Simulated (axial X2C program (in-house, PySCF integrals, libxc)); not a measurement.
Relativistic diatomic calculation for NbO⁻

NbO⁻, single determinant with M_S = 1 and |Λ| = 0. Computed at this level: PBE0, spin-free X2C-1e, Nb dyall-acv3z, O dyall-av3z (cores contracted) (axial X2C program (in-house, PySCF integrals, libxc)).

Input:
```
{"zs": [41, 8], "q": -1, "bas": ["dyall-acv3z", "dyall-av3z"], "levels": ["PBE0", "HF", "PBE50"], "cc": true, "r0": 1.82, "thr": -1.0, "nmax": 90, "npts": 10, "nst": 2, "ntry": 6}
```

The line is the task of a batch: nuclear charges, charge, bases, the levels to run, a first guess of the distance and further settings. This report covers PBE0 without spin-orbit coupling. The log is that of the reference distance 1.696 Å, started from orbitals converged before.

Hardware: 1 thread of INTEL XEON PLATINUM @ 2.10GHz (Emerald Rapids), 24 GiB of memory available, shared host.

Launched within a batch (the task file carries these settings):
```bash
python <driver script> task.json out
```

Log:
```
spin-free X2C-1e  PBE0
basis functions 217  fitting functions 1039  grid points 5074
iter        total energy     max residual
   1      -3894.458140632     2.00e-05
   2      -3894.458140665     2.23e-05
   3      -3894.458140678     1.79e-05
   4      -3894.458140681     2.00e-05
   5      -3894.458140684     3.03e-06
converged
one-electron -5586.98309582  Coulomb 1718.41145555  exact exchange -31.50561182  xc functional -96.72176429  nuclear repulsion 102.34087570
```

The points of the curve:

| R (Å) | E (hartree) | dipole (D; origin at the first atom, positive when the second is positive) | highest filled (eV) | lowest empty (eV) |
| --- | --- | --- | --- | --- |
| 1.594 | −3894.448144 | 1.53 | 0.45 | 1.70 |
| 1.645 | −3894.456037 | 1.07 | 0.41 | 1.71 |
| 1.696 | −3894.458141 | 0.62 | 0.36 | 1.72 |
| 1.755 | −3894.454954 | 0.10 | 0.30 | 1.73 |
| 1.815 | −3894.447257 | −0.39 | 0.25 | 1.74 |

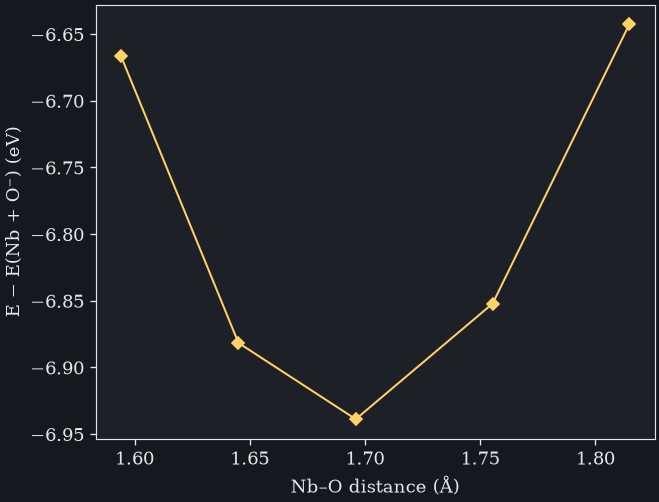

*Energy at 5 bond lengths, for one set of occupations held fixed; the line joins the points.*

A polynomial of degree 3 through 5 points gives rₑ = 1.692 Å, ωₑ = 978.3 cm⁻¹ and Bₑ = 0.4315 cm⁻¹. The minimum lies 6.94 eV below Nb + O⁻, each computed as one determinant at the same level.

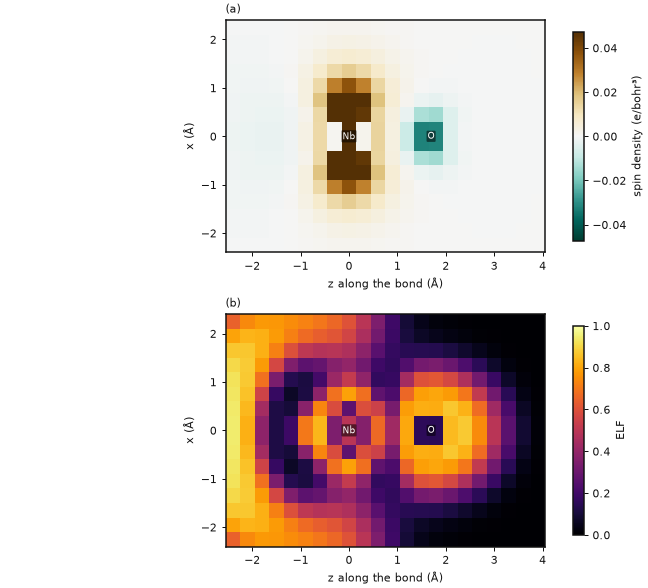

*(a) spin density; (b) electron localisation function, in a plane that holds the axis, at 1.70 Å, on points 0.3 Å apart (one half computed, the other mirrored); the structure near the nuclei is finer than these points.*

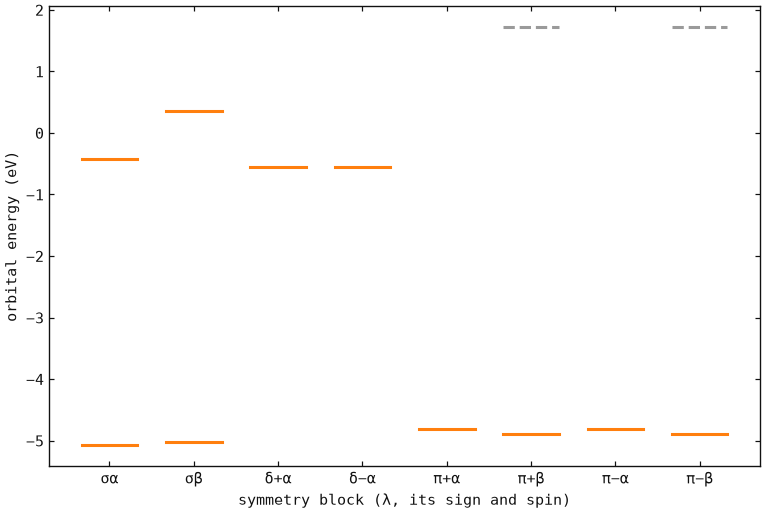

*Orbital energies near the frontier at 1.70 Å, filled (solid) and empty (dashed); a label such as π−α means λ = −1 and α spin.*

The highest filled orbital (σβ; 70 % Nb s, 19 % Nb p) lies at 0.36 eV, the lowest empty one (π−β; 100 % Nb p) at 1.72 eV. A filled level above zero is held only by the finite basis .

Results in brief:

```tsv
quantity	value
outcome	converged; a filled level lies above zero
bond length rₑ	1.692 Å
ωₑ	978.3 cm⁻¹
energy at the minimum	−3894.45815 hartree
depth below the fragments	6.94 eV
largest ⟨S²⟩ along the curve	2.27
wall time	13 s
peak memory	0.76 GiB
```

Remarks:

The highest filled level (PBE0, up to 0.45 eV) lies above zero. That is common for anions, where the functional's self-interaction leaves the outer electrons unbound; only the finite basis holds them, so such levels depend on it. ⟨S²⟩ reaches 2.27 where a pure state of this multiplicity has 2.00, so the determinant is spin-contaminated. Caveats: 5 of the 10 points asked for were kept.
